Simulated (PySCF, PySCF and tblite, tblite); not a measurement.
# C5H8Cl2F2: telling isomers apart by computed NMR, part 2 of 4

PySCF and tblite. Atoms count from 0. Earlier steps stand in the parts before.

### 6 Shieldings, isomer A, conformer 3: PBE0/pcSseg-1 in benzene

The job: settings as JSON, then the geometry in Å.

```
{"job": {"xc": "PBE0", "basis": "pcSseg-1", "solvent": "benzene", "kind": "nmr", "pop": false}, "charge": 0, "multiplicity": 1}
C      2.038434    -0.210719    -0.698361
C      1.404512    -0.155588     0.673394
F      1.399089    -1.407818     1.220847
Cl     2.443246     0.845445     1.765339
C     -0.008655     0.428034     0.764736
C     -1.027688    -0.129712    -0.235240
C     -2.458724     0.067866     0.229414
F     -0.811945    -1.459739    -0.453789
Cl    -0.826606     0.681407    -1.834625
H      3.061504    -0.568951    -0.608815
H      1.483524    -0.905126    -1.325162
H      2.039719     0.775325    -1.152190
H      0.044707     1.508533     0.636616
H     -0.371386     0.215105     1.773885
H     -2.649101     1.120813     0.412330
H     -2.620764    -0.498233     1.144390
H     -3.146863    -0.294613    -0.530431
```

The program printed:

```text
coarse grid: 15816 points
cycle   1  E = -1314.4475371161  dE =  1.039e+00  |g| = 8.250e-01  |ddm| = 3.552e+00
cycle   2  E = -1314.3145681680  dE =  1.330e-01  |g| = 1.230e+00  |ddm| = 1.349e+00
cycle   3  E = -1314.5794476892  dE = -2.649e-01  |g| = 9.929e-02  |ddm| = 8.535e-01
cycle   4  E = -1314.5814446335  dE = -1.997e-03  |g| = 3.809e-02  |ddm| = 1.066e-01
cycle   5  E = -1314.5817561303  dE = -3.115e-04  |g| = 5.818e-03  |ddm| = 3.363e-02
cycle   6  E = -1314.5817632350  dE = -7.105e-06  |g| = 1.747e-03  |ddm| = 7.317e-03
final grid: 145720 points
cycle   7  E = -1314.6470222513  dE = -6.959e-05  |g| = 9.483e-03  |ddm| = 3.760e-02
cycle   8  E = -1314.6470110648  dE =  1.119e-05  |g| = 1.243e-02  |ddm| = 1.593e-02
cycle   9  E = -1314.6470396785  dE = -2.861e-05  |g| = 1.544e-03  |ddm| = 8.971e-03
cycle  10  E = -1314.6470400260  dE = -3.475e-07  |g| = 3.295e-04  |ddm| = 1.304e-03
cycle  11  E = -1314.6470400476  dE = -2.159e-08  |g| = 6.691e-05  |ddm| = 2.339e-04
cycle  12  E = -1314.6470400485  dE = -9.045e-10  |g| = 1.998e-05  |ddm| = 7.511e-05
converged SCF energy = -1314.6470400485

GIAO shielding tensors (ppm)
atom      isotropic    diamagn.    paramagn.     s11        s22        s33       span
  0 C      153.655     248.115     -94.460    138.242    147.475    175.248     37.006
  1 C       64.803     238.695    -173.891     43.721     59.383     91.306     47.585
  2 F      280.698     474.781    -194.083    221.847    300.540    319.707     97.860
  3 Cl     605.624    1145.974    -540.350    313.734    472.618   1030.521    716.788
  4 C      125.340     251.058    -125.719    107.104    115.570    153.344     46.240
  5 C       66.747     240.244    -173.497     47.125     60.423     92.695     45.570
  6 C      150.970     246.783     -95.813    127.045    141.058    184.809     57.764
  7 F      300.121     476.702    -176.581    230.248    296.862    373.253    143.005
  8 Cl     620.379    1148.133    -527.754    316.659    551.030    993.448    676.789
  9 H       29.281      27.786       1.494     25.149     27.964     34.729      9.581
 10 H       29.070      29.667      -0.597     23.986     29.827     33.397      9.411
 11 H       29.509      29.146       0.362     25.881     28.937     33.708      7.827
 12 H       29.041      30.823      -1.782     24.934     30.391     31.797      6.863
 13 H       28.475      31.054      -2.579     23.695     30.502     31.228      7.533
 14 H       29.767      28.495       1.272     26.588     27.639     35.073      8.484
 15 H       29.797      28.546       1.251     25.374     27.871     36.147     10.772
 16 H       29.367      28.104       1.264     25.201     27.715     35.187      9.986
```

It took 35 s on 1 thread of INTEL XEON PLATINUM 8581C at 2.10GHz, shared host; peak memory 1.1 GiB.

This run: HOMO -8.76 eV, LUMO 0.32 eV; dipole 2.55 D.

### 7 Shieldings, isomer A, conformer 4: PBE0/pcSseg-1 in benzene

The job: settings as JSON, then the geometry in Å.

```
{"job": {"xc": "PBE0", "basis": "pcSseg-1", "solvent": "benzene", "kind": "nmr", "pop": false}, "charge": 0, "multiplicity": 1}
C     -1.949881    -0.351888    -0.034152
C     -1.044624     0.791017     0.370993
F     -1.753790     1.963300     0.253354
Cl    -0.652728     0.657769     2.124365
C      0.227241     0.993376    -0.451330
C      1.183074    -0.182456    -0.647824
C      1.663141    -0.893053     0.598950
F      2.279421     0.334789    -1.297072
Cl     0.485538    -1.383367    -1.795591
H     -2.188296    -0.266533    -1.091867
H     -1.472437    -1.307912     0.149420
H     -2.872215    -0.295495     0.539982
H      0.804570     1.799690     0.011899
H     -0.084859     1.344047    -1.440042
H      2.087659    -0.166623     1.288102
H      2.434118    -1.609805     0.324616
H      0.847070    -1.414825     1.086287
```

The program printed:

```text
coarse grid: 15816 points
cycle   1  E = -1314.4422072250  dE =  1.045e+00  |g| = 8.348e-01  |ddm| = 3.531e+00
cycle   2  E = -1314.2918731512  dE =  1.503e-01  |g| = 1.281e+00  |ddm| = 1.411e+00
cycle   3  E = -1314.5761177062  dE = -2.842e-01  |g| = 1.111e-01  |ddm| = 9.106e-01
cycle   4  E = -1314.5786019716  dE = -2.484e-03  |g| = 3.979e-02  |ddm| = 1.140e-01
cycle   5  E = -1314.5789284915  dE = -3.265e-04  |g| = 6.059e-03  |ddm| = 3.426e-02
cycle   6  E = -1314.5789363043  dE = -7.813e-06  |g| = 1.742e-03  |ddm| = 7.551e-03
final grid: 145720 points
cycle   7  E = -1314.6451961308  dE = -6.372e-05  |g| = 9.647e-03  |ddm| = 3.109e-02
cycle   8  E = -1314.6451825735  dE =  1.356e-05  |g| = 1.304e-02  |ddm| = 1.641e-02
cycle   9  E = -1314.6452139467  dE = -3.137e-05  |g| = 1.639e-03  |ddm| = 9.698e-03
cycle  10  E = -1314.6452143606  dE = -4.140e-07  |g| = 3.419e-04  |ddm| = 1.443e-03
cycle  11  E = -1314.6452143845  dE = -2.388e-08  |g| = 6.444e-05  |ddm| = 2.431e-04
cycle  12  E = -1314.6452143854  dE = -8.731e-10  |g| = 1.654e-05  |ddm| = 7.284e-05
converged SCF energy = -1314.6452143854

GIAO shielding tensors (ppm)
atom      isotropic    diamagn.    paramagn.     s11        s22        s33       span
  0 C      152.994     247.906     -94.912    137.989    145.620    175.374     37.385
  1 C       65.610     244.189    -178.579     43.195     57.268     96.367     53.173
  2 F      276.034     473.415    -197.381    197.161    294.112    336.828    139.667
  3 Cl     620.425    1147.649    -527.223    376.345    489.460    995.471    619.126
  4 C      126.883     247.217    -120.333    112.900    124.769    142.981     30.081
  5 C       65.590     244.195    -178.605     43.184     57.249     96.338     53.154
  6 C      152.992     247.899     -94.907    137.975    145.624    175.377     37.402
  7 F      276.035     473.417    -197.383    197.162    294.092    336.850    139.688
  8 Cl     620.310    1147.646    -527.336    376.167    489.271    995.493    619.326
  9 H       29.671      29.124       0.548     24.979     28.723     35.311     10.332
 10 H       29.615      29.165       0.450     25.780     30.227     32.839      7.059
 11 H       29.345      27.888       1.458     25.433     27.697     34.907      9.474
 12 H       28.577      29.786      -1.209     25.063     29.057     31.612      6.549
 13 H       28.577      29.785      -1.208     25.064     29.056     31.610      6.546
 14 H       29.673      29.125       0.548     24.980     28.725     35.313     10.334
 15 H       29.347      27.889       1.459     25.435     27.700     34.907      9.472
 16 H       29.612      29.160       0.452     25.777     30.221     32.836      7.059
```

Run time: 35 s. Hardware: 1 thread of INTEL XEON PLATINUM 8581C at 2.10GHz, shared host; peak memory 1.2 GiB.

This run: HOMO -8.95 eV, LUMO 0.43 eV; dipole 1.10 D.

### 8 The ensemble, isomer A: properties at PBE0/pcSseg-1 in benzene

The job: settings as JSON, then the geometry in Å.

```
{"job": {"study": "conf", "smiles": "C[C@@](F)(Cl)C[C@](C)(F)Cl", "search": {"seed": 684, "n_embed": 90, "ff_keep": 18, "window": 2.5, "nmax": 6, "temps": [250, 298.15, 350], "t_ref": 298.15, "order": 0.002}, "level": {"nmr": {"xc": "PBE0", "basis": "pcSseg-1", "solvent": "benzene"}}, "kind": "conf"}, "charge": 0, "multiplicity": 1}
C      1.976341    -0.244716     0.107063
C      0.965891     0.873418     0.244822
F      0.549626     0.953078     1.548752
Cl     1.781403     2.447525    -0.099996
C     -0.254046     0.800808    -0.676589
C     -1.091445    -0.476720    -0.580026
C     -1.640805    -0.815312     0.788812
F     -0.364075    -1.538062    -1.053588
Cl    -2.468116    -0.280499    -1.732969
H      1.531505    -1.189509     0.409589
H      2.304546    -0.322413    -0.924566
H      2.834356    -0.041811     0.743635
H      0.096437     0.902763    -1.704961
H     -0.905591     1.645952    -0.448231
H     -0.826145    -1.035788     1.474167
H     -2.284733    -1.688770     0.717673
H     -2.212146     0.022087     1.176506
```

The program printed:

```text
conformer  sym    E(xTB)   E(DFT)   G(298.15 K)  weight  dipole/D
    1     C2      0.000    0.000    0.000   0.8830    1.261
    2     C1      0.905    2.481    2.180   0.0223    3.001
    3     C1      1.558    1.733    1.413   0.0813    2.547
    4     C2      1.122    2.286    2.477   0.0135    1.099

mean shielding (ppm) by class
class atoms           250 K   298.15 K      350 K
  0 C  0,6          154.565    154.461    154.341
  1 C  1,5           64.861     64.917     64.984
  2 F  2,7          288.156    288.087    287.978
  3 Cl 3,8          599.025    600.087    601.392
  4 C  4            125.555    125.587    125.632
  5 H  9,10,11       29.632     29.625     29.618
  6 H  12,13         28.642     28.649     28.656
```

The search (ETKDG and KDG, MMFF94s, GFN2-xTB) embedded 90 structures, kept 6 distinct ones after the force field and 6 after xTB; 4 were carried on (window 2.5 kcal/mol at the search's own energies). Energies: PBE0/pcSseg-1 in benzene with D3(BJ).

Conformer by conformer (298 K):

```csv
no.,group,mirror pair,ΔE xTB,ΔE DFT,ΔG,weight (%),μ (D),Cl3–C1–C4–C5 (°),C1–C4–C5–Cl8 (°),"A, B, C (GHz)"
1,C2,no,0.00,0.00,0.00,88.3,1.26,179,179,"1.99, 0.65, 0.61"
2,C1,no,0.91,2.48,2.18,2.2,3.00,84,-49,"1.67, 0.87, 0.74"
3,C1,no,1.56,1.73,1.41,8.1,2.55,171,-81,"1.90, 0.70, 0.67"
4,C2,no,1.12,2.29,2.48,1.4,1.10,73,73,"1.71, 0.77, 0.70"
```

Energies in kcal/mol. ΔG holds xTB vibrations and rotation, symmetry numbers and mirror pairs.

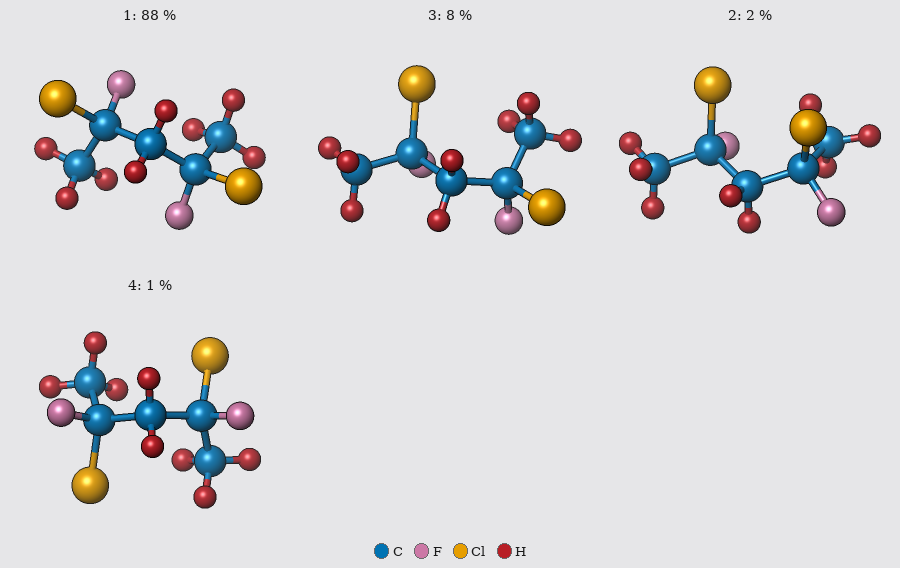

Conformers, most populated first.

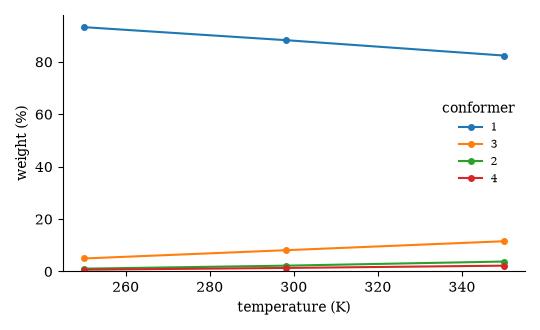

Weights against temperature.

How the weights hang on the way they are made:

```csv
scheme,1,3,2,4,mean μ (D)
DFT free energy,88,8,2,1,1.40
"DFT energy, symmetry counted",86,9,3,2,1.42
DFT energy alone,92,5,1,2,1.34
"xTB energy, symmetry counted",58,8,25,9,1.79
xTB free energy,63,8,23,7,1.74
lowest conformer only,100,0,0,0,1.26
equal weights,25,25,25,25,1.98
conformers found from three starts alone,0,0,100,0,3.00
```

Shifts against references run at the same level (¹³C TMS 187.3, ¹H TMS 31.70, ¹⁹F CFCl3 172.7 ppm of shielding), by class of atoms, at 298 K:

```csv
atoms,environment,no. 1,no. 3,no. 2,average
"C1, C5",fully substituted sp3 carbon bonded to Cl and F,122.5,121.6,120.9,122.4
C4,sp3 CH2,61.8,62.0,59.3,61.7
"C0, C6",methyl carbon,32.6,35.0,34.1,32.9
"H12, H13",hydrogen on an sp3 CH2,3.07,2.95,2.83,3.06
"H9, H10, H11 and 3 more",hydrogen on a methyl carbon,2.06,2.24,2.09,2.08
"F2, F7",fluorine on an sp3 carbon,-115.5,-117.8,-110.5,-115.4
"Cl3, Cl8",chlorine bonded to C,598 (σ),613 (σ),635 (σ),600 (σ)
```

Effective distances for nuclear Overhauser effects, ⟨r⁻⁶⟩^(−1/6) as a mean over all pairs of two classes, so longer than the nearest pair where a class holds remote atoms (Å): H9···H12 3.25.

### 9 GFN2-xTB relaxation, isomer B, conformer 1

The job: settings as JSON, then the geometry in Å.

```
{"job": {"xc": "GFN2-xTB", "basis": "xTB", "kind": "relax"}, "charge": 0, "multiplicity": 1}
C      1.892600     0.072300     0.609600
C      1.080900    -0.442100    -0.581600
F      0.638900    -1.694600    -0.254200
Cl     2.207700    -0.630600    -1.973300
C     -0.097300     0.401700    -1.020000
C     -1.223600     0.653400    -0.023900
C     -1.748400    -0.578900     0.682900
F     -2.256800     1.186300    -0.730100
Cl    -0.758400     1.890900     1.186700
H      1.299400     0.017900     1.539900
H      2.766000    -0.549500     0.784800
H      2.213600     1.103100     0.457800
H     -0.566200    -0.096200    -1.878800
H      0.260500     1.368800    -1.416400
H     -1.025100    -1.004900     1.382600
H     -2.034800    -1.347300    -0.030700
H     -2.655800    -0.338400     1.254800
```

The program printed:

```text
step      E/eV     max force
  0    -908.00114    1.019
  1    -908.04002    0.353
  2    -908.04865    0.187
  3    -908.05351    0.168
  4    -908.05696    0.154
  5    -908.05922    0.117
  6    -908.06064    0.078
  7    -908.06172    0.090
  8    -908.06257    0.076
  9    -908.06317    0.047
 10    -908.06356    0.047
 11    -908.06393    0.056
 12    -908.06434    0.057
 13    -908.06473    0.050
 14    -908.06502    0.036
 15    -908.06502    0.036
 16    -908.06513    0.028
 17    -908.06532    0.019
 18    -908.06537    0.019
 19    -908.06551    0.024
 20    -908.06558    0.021
 21    -908.06566    0.022
 22    -908.06573    0.022
 23    -908.06582    0.020
 24    -908.06591    0.021
 25    -908.06599    0.018
 26    -908.06605    0.017
 27    -908.06610    0.015
 28    -908.06614    0.017
 29    -908.06620    0.017
 30    -908.06624    0.015
 31    -908.06626    0.012
 32    -908.06628    0.011
 33    -908.06630    0.011
 34    -908.06632    0.014
 35    -908.06634    0.010
 36    -908.06635    0.008
 37    -908.06637    0.008
 38    -908.06638    0.012
 39    -908.06639    0.011
 40    -908.06640    0.007
 41    -908.06641    0.007
 42    -908.06642    0.009
 43    -908.06644    0.013
 44    -908.06645    0.010
 45    -908.06646    0.006
 46    -908.06646    0.005
 47    -908.06647    0.006
 48    -908.06647    0.006
 49    -908.06648    0.004
```

The energy fell by 0.065 eV, and the atoms moved 0.04 Å (root mean square).

**GFN2-xTB relaxation, isomer B, conformer 2**

The job: settings as JSON, then the geometry in Å.

```
{"job": {"xc": "GFN2-xTB", "basis": "xTB", "kind": "relax"}, "charge": 0, "multiplicity": 1}
C      2.122300    -0.543700    -0.060100
C      1.337400     0.769500     0.034900
F      1.451000     1.414300    -1.140800
Cl     2.149200     1.814100     1.263600
C     -0.133200     0.637400     0.435800
C     -0.963600    -0.337300    -0.410100
C     -2.406600    -0.360900     0.065400
F     -0.452600    -1.587400    -0.225000
Cl    -0.935500     0.037500    -2.145800
H      1.760400    -1.140500    -0.901700
H      3.173400    -0.352600    -0.250900
H      2.023600    -1.141400     0.855700
H     -0.601400     1.634400     0.383600
H     -0.188000     0.309800     1.472400
H     -2.988600    -1.104900    -0.480800
H     -2.898000     0.610500    -0.034900
H     -2.456800    -0.646900     1.128800
```

The program printed:

```text
step      E/eV     max force
  0    -907.97273    0.996
  1    -908.00954    0.444
  2    -908.01870    0.175
  3    -908.02334    0.152
  4    -908.02742    0.157
  5    -908.02997    0.138
  6    -908.03156    0.112
  7    -908.03265    0.095
  8    -908.03358    0.091
  9    -908.03427    0.083
 10    -908.03466    0.045
 11    -908.03491    0.040
 12    -908.03516    0.047
 13    -908.03545    0.052
 14    -908.03574    0.043
 15    -908.03599    0.043
 16    -908.03620    0.037
 17    -908.03620    0.037
 18    -908.03631    0.031
 19    -908.03655    0.030
 20    -908.03663    0.032
 21    -908.03686    0.029
 22    -908.03701    0.028
 23    -908.03724    0.040
 24    -908.03749    0.051
 25    -908.03778    0.043
 26    -908.03803    0.034
 27    -908.03829    0.037
 28    -908.03859    0.044
 29    -908.03896    0.056
 30    -908.03939    0.063
 31    -908.03987    0.059
 32    -908.04049    0.092
 33    -908.04128    0.120
 34    -908.04208    0.099
 35    -908.04263    0.042
 36    -908.04292    0.037
 37    -908.04315    0.042
 38    -908.04343    0.051
 39    -908.04373    0.038
 40    -908.04398    0.039
 41    -908.04420    0.036
 42    -908.04443    0.053
 43    -908.04470    0.048
 44    -908.04500    0.043
 45    -908.04536    0.048
 46    -908.04579    0.066
 47    -908.04628    0.075
 48    -908.04671    0.050
 49    -908.04703    0.035
 50    -908.04725    0.039
 51    -908.04745    0.040
 52    -908.04761    0.028
 53    -908.04773    0.025
 54    -908.04782    0.023
 55    -908.04791    0.034
 56    -908.04798    0.029
 57    -908.04804    0.015
 58    -908.04807    0.013
 59    -908.04810    0.017
 60    -908.04814    0.016
 61    -908.04817    0.013
 62    -908.04820    0.012
 63    -908.04823    0.019
 64    -908.04828    0.026
 65    -908.04833    0.024
 66    -908.04839    0.020
 67    -908.04845    0.016
 68    -908.04850    0.020
 69    -908.04855    0.023
 70    -908.04860    0.018
 71    -908.04864    0.014
 72    -908.04866    0.011
 73    -908.04868    0.010
 74    -908.04870    0.008
 75    -908.04871    0.009
 76    -908.04872    0.008
 77    -908.04873    0.006
 78    -908.04873    0.005
 79    -908.04874    0.006
 80    -908.04874    0.005
 81    -908.04875    0.005
 82    -908.04875    0.005
 83    -908.04876    0.007
 84    -908.04876    0.007
 85    -908.04877    0.005
 86    -908.04877    0.004
```

Gain 0.076 eV; displacement 0.15 Å root mean square.

### 10 GFN2-xTB relaxation, isomer B, conformer 3

The job: settings as JSON, then the geometry in Å.

```
{"job": {"xc": "GFN2-xTB", "basis": "xTB", "kind": "relax"}, "charge": 0, "multiplicity": 1}
C     -2.408500     0.451300    -0.064600
C     -0.935800     0.516500     0.262400
F     -0.786900     0.198200     1.589700
Cl    -0.375000     2.202000     0.023000
C     -0.136900    -0.471000    -0.578300
C      1.238900    -0.888200    -0.079900
C      2.211400     0.233000     0.268200
F      1.827300    -1.596900    -1.092100
Cl     1.112800    -2.014500     1.313200
H     -2.614100     0.701000    -1.108400
H     -2.818000    -0.549400     0.130500
H     -2.991800     1.139000     0.571500
H     -0.038900    -0.068800    -1.594400
H     -0.718200    -1.390400    -0.720400
H      1.897200     0.800700     1.159500
H      2.318100     0.922000    -0.558200
H      3.211600    -0.172600     0.468500
```

The program printed:

```text
step      E/eV     max force
  0    -907.93550    1.071
  1    -907.97956    0.447
  2    -907.99397    0.230
  3    -908.00105    0.163
  4    -908.00511    0.142
  5    -908.00725    0.120
  6    -908.00837    0.077
  7    -908.00919    0.070
  8    -908.00994    0.073
  9    -908.01051    0.060
 10    -908.01088    0.059
 11    -908.01116    0.045
 12    -908.01143    0.045
 13    -908.01170    0.044
 14    -908.01198    0.047
 15    -908.01227    0.053
 16    -908.01254    0.048
 17    -908.01277    0.041
 18    -908.01296    0.034
 19    -908.01296    0.034
 20    -908.01305    0.024
 21    -908.01326    0.027
 22    -908.01332    0.027
 23    -908.01350    0.022
 24    -908.01360    0.023
 25    -908.01371    0.023
 26    -908.01380    0.024
 27    -908.01390    0.025
 28    -908.01401    0.026
 29    -908.01411    0.028
 30    -908.01423    0.025
 31    -908.01437    0.029
 32    -908.01456    0.034
 33    -908.01481    0.043
 34    -908.01509    0.044
 35    -908.01537    0.041
 36    -908.01563    0.039
 37    -908.01589    0.039
 38    -908.01611    0.037
 39    -908.01628    0.036
 40    -908.01638    0.021
 41    -908.01646    0.021
 42    -908.01654    0.021
 43    -908.01663    0.023
 44    -908.01671    0.023
 45    -908.01677    0.022
 46    -908.01684    0.020
 47    -908.01692    0.031
 48    -908.01703    0.034
 49    -908.01713    0.025
 50    -908.01722    0.022
 51    -908.01728    0.020
 52    -908.01734    0.021
 53    -908.01741    0.023
 54    -908.01748    0.020
 55    -908.01754    0.019
 56    -908.01759    0.018
 57    -908.01762    0.012
 58    -908.01765    0.009
 59    -908.01766    0.008
 60    -908.01767    0.008
 61    -908.01768    0.007
 62    -908.01769    0.008
 63    -908.01770    0.008
 64    -908.01771    0.008
 65    -908.01773    0.010
 66    -908.01775    0.012
 67    -908.01777    0.010
 68    -908.01778    0.009
 69    -908.01780    0.009
 70    -908.01781    0.015
 71    -908.01783    0.014
 72    -908.01784    0.009
 73    -908.01785    0.009
 74    -908.01786    0.009
 75    -908.01787    0.012
 76    -908.01788    0.011
 77    -908.01789    0.006
 78    -908.01790    0.005
 79    -908.01790    0.009
 80    -908.01791    0.010
 81    -908.01791    0.005
 82    -908.01791    0.002
```

The energy fell by 0.082 eV, and the atoms moved 0.09 Å (root mean square).

[end of part 2 of 4]

Hardware for the timed runs behind this: one thread of Intel Xeon Platinum 8581C. The machines were shared with other jobs.
